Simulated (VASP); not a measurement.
# InP(110): relaxation, ionisation energy and affinity, part 3 of 3

Where do the bulk band edges lie against the vacuum outside InP(110)? The crystal is strained by +3 % in the plane, against this functional's own lattice.

VASP 6.6.1, plane waves and PAW; the level of theory is named at each step.

So far, gap on the k-mesh (eV): step 3 (relax the strained bulk along the normal) 0.0299; step 4 (band edges of the strained bulk) 0.0275.

### 5. Relaxing the slab (continued)

Level of this step: PBE; plane waves and PAW (In, P) (VASP).

The steps of the relaxation (22 of 25):

```
step  energy less that of the first step (eV)  largest force (eV/Å)
   1                                   0.0000                1.7499
   2                                  -0.4114                1.4344
   3                                  -0.7760                0.8917
   4                                  -0.7897                0.8363
   6                                  -1.2638                0.4005
   7                                  -1.3136                0.1820
   8                                  -1.3137                0.1856
   9                                  -1.3288                0.1413
  10                                  -1.3324                0.1518
  11                                  -1.3422                0.0814
  12                                  -1.3434                0.0693
  14                                  -1.3469                0.0692
  15                                  -1.3496                0.0519
  16                                  -1.3506                0.0508
  17                                  -1.3523                0.0426
  18                                  -1.3526                0.0453
  19                                  -1.3537                0.0535
  20                                  -1.3538                0.0625
  22                                  -1.3553                0.0575
  23                                  -1.3559                0.0571
  24                                  -1.3563                0.0452
  25                                  -1.3569                0.0241
```

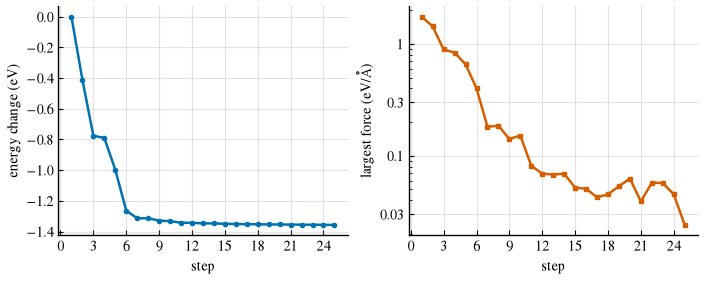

Energy and largest force along the relaxation.

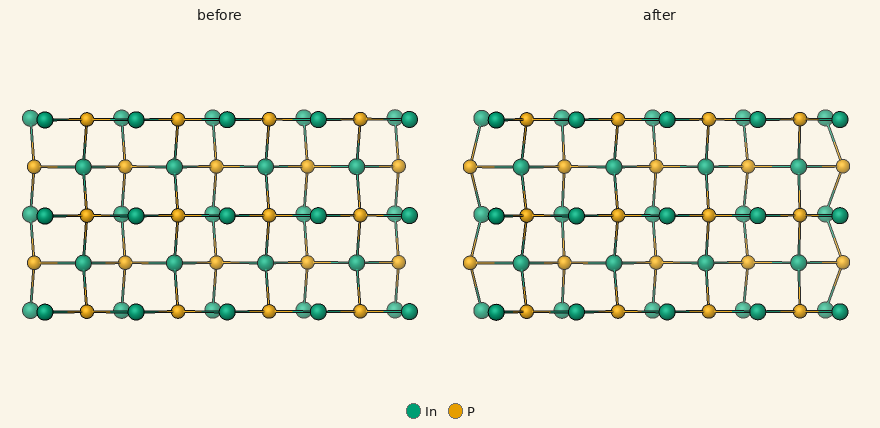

The structure before and after the relaxation, drawn at the same scale.

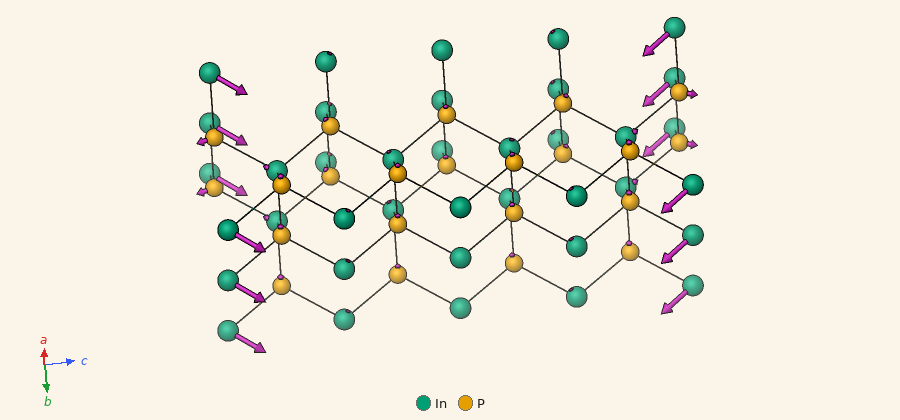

Displacements in the relaxation, exaggerated; the longest in the cell stands for 0.61 Å. 2×1×1 cells are drawn. Some periodic images of atoms are drawn too.

The atoms that moved most (Å):

```
atom     dx      dy      dz  length
 In1  0.000   0.378   0.475   0.607
 In9  0.000   0.378  -0.475   0.607
 P18  0.000   0.053   0.190   0.198
 P11  0.000   0.053  -0.190   0.198
 In8  0.000  -0.049   0.094   0.106
 In2  0.000  -0.049  -0.094   0.106
 P10  0.000  -0.099   0.002   0.099
 P16  0.000  -0.099  -0.002   0.099
```

Final coordinates:

```cif
data_structure
_symmetry_space_group_name_H-M 'P 1'
_symmetry_Int_Tables_number 1
_cell_length_a 4.3690
_cell_length_b 6.1788
_cell_length_c 32.6651
_cell_angle_alpha 90.000
_cell_angle_beta 90.000
_cell_angle_gamma 90.000
_cell_volume 881.80
loop_
_atom_site_label
_atom_site_type_symbol
_atom_site_fract_x
_atom_site_fract_y
_atom_site_fract_z
_atom_site_occupancy
In1 In 0.00000 0.06113 0.25946 1
In2 In 0.50000 0.49204 0.30580 1
In3 In 0.00000 0.99353 0.37312 1
In4 In 0.50000 0.49240 0.43570 1
In5 In 0.00000 0.99549 0.50000 1
In6 In 0.50000 0.49240 0.56430 1
In7 In 0.00000 0.99353 0.62688 1
In8 In 0.50000 0.49204 0.69420 1
In9 In 0.00000 0.06113 0.74054 1
P10 P 0.00000 0.73406 0.30873 1
P11 P 0.50000 0.25860 0.23908 1
P12 P 0.00000 0.73706 0.43646 1
P13 P 0.50000 0.23938 0.37146 1
P14 P 0.00000 0.73706 0.56354 1
P15 P 0.50000 0.23813 0.50000 1
P16 P 0.00000 0.73406 0.69127 1
P17 P 0.50000 0.23938 0.62854 1
P18 P 0.50000 0.25860 0.76092 1
```

This step gave:

```yaml
electronic_cycles: 186
electrons: 72
free_energy_toten: -72.9269 eV
fermi_energy: -0.4867 eV
dipole_moment: 0, 0, 0 e·Å
gap_on_the_k_mesh: 0.6581 eV
least_direct_gap_on_the_k_mesh: 0.6581 eV
```

The run ended after 25 ionic steps, 1.357 eV below its first step, once the forces on the free atoms met EDIFFG = -0.03.

### 6. Vacuum level and density of states

A static run writes the electrostatic potential without exchange and correlation (LVHAR), which is flat in the vacuum and gives the level to count from. The dipole correction cancels the field that unlike faces would set up across the vacuum.

INCAR reads:

```
SYSTEM = InP
PREC = Normal
ENCUT = 320
EDIFF = 1E-06
NELM = 120
ISMEAR = 0
SIGMA = 0.03
LREAL = Auto
ALGO = Fast
GGA = PE
NBANDS = 54
LORBIT = 11
LWAVE = .FALSE.
LCHARG = .TRUE.
KPAR = 2
IDIPOL = 3
LDIPOL = .TRUE.
DIPOL = 0.5 0.5 0.5
LVHAR = .TRUE.
LVACPOTAV = .TRUE.
NEDOS = 1500
```

POSCAR reads:

```
InP
1.0
    4.3690369472      0.0000000000      0.0000000000
    0.0000000000      6.1787513053      0.0000000000
    0.0000000000      0.0000000000     32.6651304844
In P
9 9
Direct
    0.0000000000      0.0611276024      0.2594620444
    0.5000000000      0.4920359428      0.3058027944
    0.0000000000      0.9935347257      0.3731193759
    0.5000000000      0.4923957285      0.4356996853
    0.0000000000      0.9954890062      0.5000000000
    0.5000000000      0.4923957285      0.5643003147
    0.0000000000      0.9935347257      0.6268806241
    0.5000000000      0.4920359428      0.6941972056
    0.0000000000      0.0611276024      0.7405379556
    0.0000000000      0.7340550569      0.3087297740
    0.5000000000      0.2585985960      0.2390819148
    0.0000000000      0.7370606220      0.4364612065
    0.5000000000      0.2393801215      0.3714588115
    0.0000000000      0.7370606220      0.5635387935
    0.5000000000      0.2381342022      0.5000000000
    0.0000000000      0.7340550569      0.6912702260
    0.5000000000      0.2393801215      0.6285411885
    0.5000000000      0.2585985960      0.7609180852
```

KPOINTS reads:

```
Automatic mesh
0
Gamma
6 4 1
0 0 0
```

KPOINTS_OPT reads:

```
Line mode
14
Line-mode
Reciprocal
  0.00000000   0.00000000   0.00000000 GAMMA
  0.50000000   0.00000000   0.00000000 X

  0.50000000   0.00000000   0.00000000 X
  0.50000000   0.50000000   0.00000000 S

  0.50000000   0.50000000   0.00000000 S
  0.00000000   0.50000000   0.00000000 Y

  0.00000000   0.50000000   0.00000000 Y
  0.00000000   0.00000000   0.00000000 GAMMA

  0.00000000   0.00000000   0.00000000 GAMMA
  0.50000000   0.50000000   0.00000000 S
```

PAW data sets: In and P (PBE family, release 64).

Started as:

```bash
$ mpirun -np 4 vasp_std
```

The log of the run:

```text
[banner, memory and clock lines left out]
running    4 mpi-ranks, on    1 nodes
 distrk:  each k-point on    2 cores,    2 groups
 distr:  one band on    1 cores,    2 groups

 POSCAR found type information on POSCAR InP
 POSCAR found :  2 types and      18 ions
 LDA part: xc-table for (Slater+PW92), standard interpolation
 POSCAR, INCAR and KPOINTS ok, starting setup
 FFT: planning ... GRIDC
 FFT: planning ... GRID_SOFT
 FFT: planning ... GRID
 WAVECAR not read
 entering main loop
       N       E                     dE             d eps       ncg     rms          rms(c)
DAV:   1     0.302249355918E+03    0.30225E+03   -0.17624E+04  1304   0.667E+02
DAV:   2    -0.352453358052E+02   -0.33749E+03   -0.32626E+03  1728   0.145E+02
DAV:   3    -0.750468187353E+02   -0.39801E+02   -0.39311E+02  1592   0.512E+01
DAV:   4    -0.768392956115E+02   -0.17925E+01   -0.17860E+01  1800   0.127E+01
DAV:   5    -0.769012320957E+02   -0.61936E-01   -0.61909E-01  1682   0.219E+00    0.151E+01
RMM:   6    -0.733047168471E+02    0.35965E+01   -0.57193E+00  1312   0.494E+00    0.853E+00
RMM:   7    -0.730514893249E+02    0.25323E+00   -0.55894E+00  1392   0.473E+00    0.281E+00
RMM:   8    -0.729207766773E+02    0.13071E+00   -0.78152E-01  1390   0.239E+00    0.749E-01
RMM:   9    -0.729230263018E+02   -0.22496E-02   -0.69641E-02  1681   0.913E-01    0.449E-01
RMM:  10    -0.729253937054E+02   -0.23674E-02   -0.21420E-02  1799   0.407E-01    0.278E-01
RMM:  11    -0.729265458134E+02   -0.11521E-02   -0.92137E-03  1514   0.260E-01    0.173E-01
RMM:  12    -0.729263360036E+02    0.20981E-03   -0.10910E-03  1700   0.115E-01    0.105E-01
RMM:  13    -0.729263775654E+02   -0.41562E-04   -0.36312E-04  1974   0.549E-02    0.983E-02
RMM:  14    -0.729265349042E+02   -0.15734E-03   -0.31674E-05  1666   0.168E-02    0.702E-02
RMM:  15    -0.729268165511E+02   -0.28165E-03   -0.14667E-03  2194   0.756E-02    0.112E-01
RMM:  16    -0.729268159263E+02    0.62485E-06   -0.23240E-05  1677   0.155E-02    0.114E-01
RMM:  17    -0.729268225826E+02   -0.66564E-05   -0.10635E-05  1644   0.816E-03    0.116E-01
RMM:  18    -0.729268519216E+02   -0.29339E-04   -0.42984E-06  1438   0.496E-03    0.130E-01
RMM:  19    -0.729273981933E+02   -0.54627E-03   -0.88380E-04  2592   0.546E-02    0.330E-01
RMM:  20    -0.729273673516E+02    0.30842E-04   -0.40543E-06  1511   0.668E-03    0.324E-01
RMM:  21    -0.729273314678E+02    0.35884E-04   -0.26728E-06  1249   0.408E-03    0.315E-01
RMM:  22    -0.729270018342E+02    0.32963E-03   -0.39378E-04  2561   0.360E-02    0.183E-01
RMM:  23    -0.729269119288E+02    0.89905E-04   -0.14657E-04  2482   0.223E-02    0.106E-01
RMM:  24    -0.729269005382E+02    0.11391E-04   -0.36263E-04  2583   0.349E-02    0.293E-02
RMM:  25    -0.729269150918E+02   -0.14554E-04   -0.56319E-06  1598   0.551E-03    0.398E-02
RMM:  26    -0.729269277183E+02   -0.12626E-04   -0.22037E-06  1288   0.364E-03    0.449E-02
RMM:  27    -0.729269229750E+02    0.47433E-05   -0.60977E-05  2213   0.143E-02    0.533E-03
RMM:  28    -0.729269248550E+02   -0.18801E-05   -0.40692E-07  1034   0.196E-03    0.473E-03
RMM:  29    -0.729269301221E+02   -0.52671E-05   -0.20126E-06   954   0.299E-03    0.614E-03
RMM:  30    -0.729269334404E+02   -0.33183E-05   -0.38429E-07   858   0.157E-03    0.676E-03
RMM:  31    -0.729269369891E+02   -0.35488E-05   -0.23492E-07   873   0.113E-03    0.255E-03
RMM:  32    -0.729269380670E+02   -0.10778E-05   -0.42041E-07   836   0.140E-03    0.133E-03
RMM:  33    -0.729269388457E+02   -0.77866E-06   -0.58243E-08   592   0.879E-04
|                                                                             |
|           W    W    AA    RRRRR   N    N  II  N    N   GGGG   !!!           |
|           W    W   A  A   R    R  NN   N  II  NN   N  G    G  !!!           |
|           W    W  A    A  R    R  N N  N  II  N N  N  G       !!!           |
|           W WW W  AAAAAA  RRRRR   N  N N  II  N  N N  G  GGG   !            |
|           WW  WW  A    A  R   R   N   NN  II  N   NN  G    G                |
|           W    W  A    A  R    R  N    N  II  N    N   GGGG   !!!           |
|                                                                             |
|     Did not find any points to average over, which means that no vacuum     |
|     field-free region was found. Please increase the size of  your cell     |
|     in the dimension of the dipole correction to obtain accurate            |
|     workfunction values.                                                    |
|                                                                             |

   1 F= -.72926939E+02 E0= -.72926939E+02  d E =-.297037E-11
 Start KPOINTS_OPT (optional k-point list driver)
k-point batch [1-12\70]
       N       E                     dE             ncg
DAV:   1     0.267063483600E+03   -0.60479E+04     1296
DAV:   2    -0.362420248697E+04   -0.38913E+04     1674
DAV:   3    -0.408951891036E+04   -0.46532E+03     1576
DAV:   4    -0.411086498405E+04   -0.21346E+02     1736
DAV:   5    -0.411161011823E+04   -0.74513E+00     1722
DAV:   6    -0.411164045043E+04   -0.30332E-01     1786
DAV:   7    -0.411164183430E+04   -0.13839E-02     1722
DAV:   8    -0.411164192026E+04   -0.85962E-04     1794
DAV:   9    -0.411164192415E+04   -0.38844E-05     1434
DAV:  10    -0.411164192431E+04   -0.16558E-06     1018
[...]
k-point batch [61-70\70]
       N       E                     dE             ncg
DAV:   1     0.283755323317E+03   -0.10920E+05     1080
DAV:   2    -0.287641512065E+04   -0.31602E+04     1456
DAV:   3    -0.322561366425E+04   -0.34920E+03     1312
DAV:   4    -0.324060767711E+04   -0.14994E+02     1488
DAV:   5    -0.324113194894E+04   -0.52427E+00     1368
DAV:   6    -0.324116103440E+04   -0.29085E-01     1576
DAV:   7    -0.324116209075E+04   -0.10564E-02     1392
DAV:   8    -0.324116216102E+04   -0.70267E-04     1576
DAV:   9    -0.324116216258E+04   -0.15605E-05     1080
DAV:  10    -0.324116216267E+04   -0.87915E-07      984
```

The job ended after 2.8 min (4 MPI ranks of AMD EPYC 7R43, shared host; peak memory 1.2 GiB; 11 min of CPU time).

Parts of OUTCAR (step 6):

```text
   NELECT =      72.0000    total number of electrons

 E-fermi :  -0.5004

 k-point     1 :       0.0000    0.0000    0.0000
  band No.  band energies     occupation
    ...
     32      -0.9118      2.00000
     33      -0.7620      2.00000
     34      -0.7585      2.00000
     35      -0.6907      2.00000
     36      -0.6321      2.00000
     37       0.0261      0.00000
     38       0.6274      0.00000
     39       1.0681      0.00000
     40       1.2416      0.00000
     41       1.2686      0.00000
    ...

  Total      -13.0698257     -8.1366074     -0.3253506      0.0000000      0.0000000      0.0000000
  in kB      -23.7470436    -14.7836991     -0.5911415      0.0000000      0.0000000      0.0000000
  external PRESSURE =     -13.0406280 kB  Pullay stress =       0.0000000 kB

 POSITION                                       TOTAL-FORCE (eV/Angst)
 -----------------------------------------------------------------------------------
      0.00000      0.37769      8.47536         0.000000     -0.005652      0.000449
      2.18452      3.04017      9.98909         0.000000     -0.014182      0.012290
      0.00000      6.13880     12.18799         0.000000     -0.000493      0.001242
      2.18452      3.04239     14.23219         0.000000      0.007526     -0.007729
      0.00000      6.15088     16.33257         0.000000     -0.008674      0.000000
      2.18452      3.04239     18.43294         0.000000      0.007526      0.007729
      0.00000      6.13880     20.47714         0.000000     -0.000493     -0.001242
      2.18452      3.04017     22.67604         0.000000     -0.014182     -0.012290
      0.00000      0.37769     24.18977         0.000000     -0.005652     -0.000449
      0.00000      4.53554     10.08470         0.000000     -0.002244      0.002864
      2.18452      1.59782      7.80964        -0.000000      0.023381      0.002008
      0.00000      4.55411     14.25706         0.000000     -0.010510     -0.015257
      2.18452      1.47907     12.13375        -0.000000      0.000317      0.009497
      0.00000      4.55411     18.40807         0.000000     -0.010510      0.015257
      2.18452      1.47137     16.33257         0.000000      0.012385      0.000000
      0.00000      4.53554     22.58043        -0.000000     -0.002244     -0.002864
      2.18452      1.47907     20.53138        -0.000000      0.000317     -0.009497
      2.18452      1.59782     24.85549         0.000000      0.023381     -0.002008
 -----------------------------------------------------------------------------------
    total drift:                                0.000000     -0.007714     -0.000008

  FREE ENERGIE OF THE ION-ELECTRON SYSTEM (eV)
  ---------------------------------------------------
  free  energy   TOTEN  =       -72.9269388457 eV

  energy  without entropy=      -72.9269388457  energy(sigma->0) =      -72.92693885

 vacuum level on the upper side and lower side of the slab         4.672         4.672

[... 8 parts as in an earlier step ...]

[... 10 further parts left out ...]
```

Numbers from this step:

| Property | Result |
| --- | --- |
| electronic cycles | 33 |
| Fermi energy | -0.5004 eV |
| least gap on mesh and path | 0.6541 eV |
| least direct gap on mesh and path | 0.6582 eV |
| vacuum levels | 4.672, 4.672 eV |
| ionisation potentials of the upper and lower face | 5.3, 5.3 eV |
| electron affinities of the upper and lower face | 4.646, 4.646 eV |

The electronic bands at the labelled points (eV, zero at the valence-band top; v1 is the highest filled band, c1 the lowest empty one):

```
point     v4     v3     v2     v1    c1    c2    c3    c4
    Γ  -0.13  -0.13  -0.06   0.00  0.65  1.26  1.70  1.87
    X  -1.12  -0.84  -0.55  -0.40  1.42  1.50  2.22  2.26
    S  -0.89  -0.79  -0.51  -0.32  1.42  1.84  1.86  2.59
    Y  -0.80  -0.79  -0.51  -0.51  1.25  1.28  1.59  1.61
    Γ  -0.13  -0.13  -0.06   0.00  0.65  1.26  1.70  1.87
    S  -0.89  -0.79  -0.51  -0.32  1.42  1.84  1.86  2.59
```

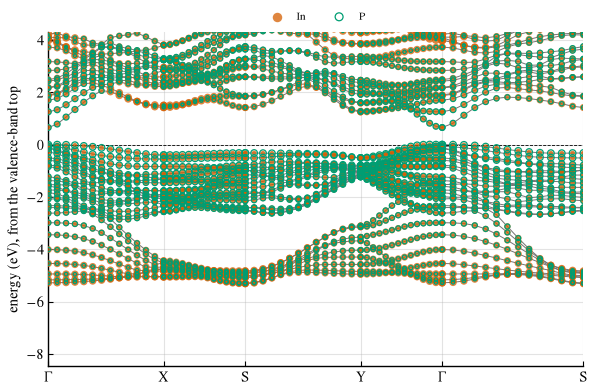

Electronic bands along the path; dots are coloured as in the legend, and their area grows with the weight.

The planar average of the electrostatic potential oscillates, so the rows of the table below give means over windows of 2.15 Å about each position, cut where the curve ends. Its maxima inside the range that stand out by 2 % of the span (Å: eV): 8.8: -1.75, 11.1: 0.967, 13.2: 0.466, 15.3: 0.624, 17.4: 0.624, 19.5: 0.466, 21.6: 0.967, 23.8: -1.75. Its minima: 7.9: -4.97, 10.1: -6.91, 12.1: -6.61, 14.3: -6.65, 16.3: -6.66, 18.4: -6.65, 20.5: -6.61, 22.6: -6.91, 24.7: -4.97.

Zero at the Fermi level. Planar average of the electrostatic potential against height; means over each step:

```
height (Å)  planar average of the electrostatic potential (eV)
      1.07                                                5.17
      3.22                                                5.17
      5.37                                                5.10
      7.52                                              -0.701
      9.67                                               -3.89
     11.82                                               -2.76
     13.97                                               -2.91
     16.12                                               -2.85
     18.27                                               -2.86
     20.42                                               -2.80
     22.57                                               -3.45
     24.72                                               -1.90
     26.87                                                4.93
     29.02                                                5.17
     31.17                                                5.17
```

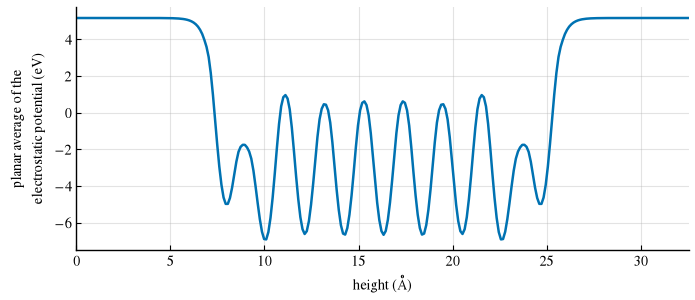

Planar average of the electrostatic potential, plotted against height.

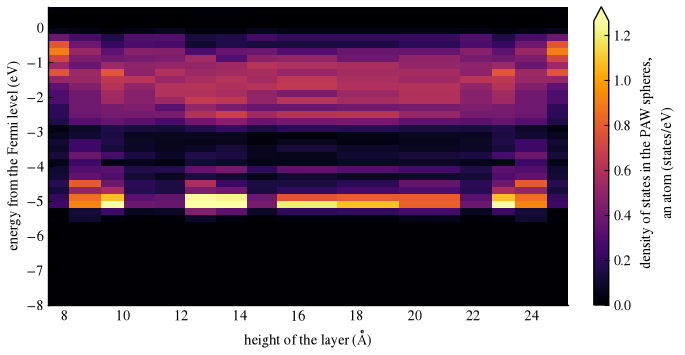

Density of states in the PAW spheres, an atom over height of the layer and energy from the Fermi level.

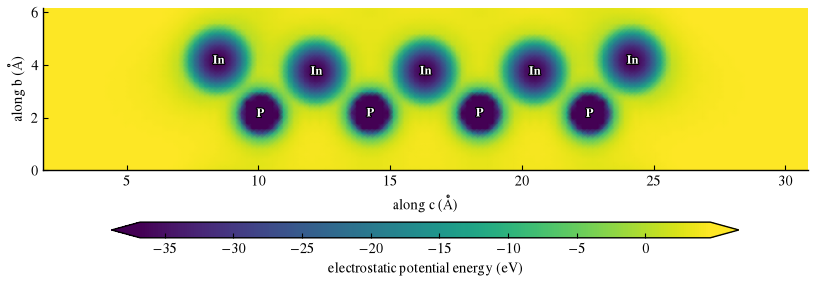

Electrostatic potential energy in the cb plane at fractional x = 0.000, with atoms of In and P within 0.2 Å of it. With pseudopotentials it is smooth inside the atoms' cores, unlike the true potential. The map starts off the cell's origin, so that atoms lie inside it. The far vacuum is left out of the map.

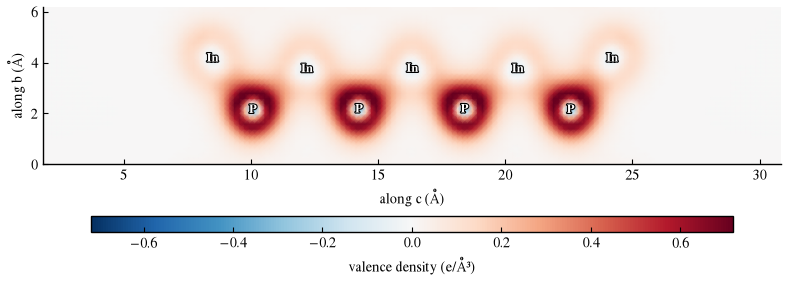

Valence density in the cb plane at fractional x = 0.000, with atoms of In and P within 0.2 Å of it. It is the smooth field of the valence electrons, not physical close to the nuclei. The map starts off the cell's origin, so that atoms lie inside it. The far vacuum is left out of the map.

The map of layer states is cut here 0.5 eV above the Fermi level, so it leaves out the states above that.

The vacuum level lies 5.30 eV above the highest filled level at the upper face; both faces agree, as the slab has next to no dipole.

The program found no field-free point at its default tolerance, but its printed level agrees with the flat part of the planar average.

### 7. Lining up bulk and slab

This step: band edges against the vacuum, PBE; plane waves and PAW (VASP 6.6.1).

This step runs nothing: it gathers the runs above.

This step gave:

```
ionisation energy       : 5.125 eV
offset spread           : 0.01810 eV
bulk gap                : 0.02750 eV
slab gap                : 0.6541 eV
electron affinity       : 5.098 eV
buckling                : 0.6657 Å
tilt                    : 28.62 degree
surface energy, relaxed : 0.5571 J/m²
```

The averaged core potentials of the four middle atoms lie -3.474 eV from those of the bulk run. The bulk valence top (3.020 eV), moved by that offset, is taken from the upper vacuum level (4.672 eV).

### 8. Outcome

- ionisation energy: 5.13 eV
- electron affinity: 5.10 eV
- buckling: 0.666 Å
- surface energy, relaxed: 0.557 J/m²

**Reading.** The bulk valence-band top lies 5.13 eV below the vacuum of InP(110), strained by +3 % in the plane, and the conduction-band bottom 5.10 eV. The top layer buckles by 0.67 Å, a tilt of 29°, with P outermost, as the anion takes the dangling-bond electrons and the cation flattens towards sp². The surface costs 0.56 J/m² against the strained bulk. The bulk gap is nearly closed at this level, so the band order at the edges, and the affinity with it, are doubtful. The offsets of the four middle atoms spread by 0.02 eV; a shift common to all four would not show in it. The bulk edges are read on a mesh, so a band minimum between its points makes the gap too large and the affinity too small. One thickness was run. Semilocal band edges put the valence top too high and the gap too small. Spin-orbit coupling, left out here, would raise the valence top further.

[Lines on the potential files, build, host, timing and source positions are cut from VASP's logs without a mark.]

[Logs are printed without paths, hosts, clocks, repeated set-up lines and the standing remarks that a program may print on its own settings, such as how far it seeks lower states.]

[Hosts, paths, dates, database ids (printed as entryN), source tags and the programs' standing remarks are cut or masked in the printed files.]

[Runs that stopped without an error message from VASP are left out.]

[In band tables of VASP the shares of atoms and orbitals are scaled to a sum of 1 inside the atoms' spheres.]
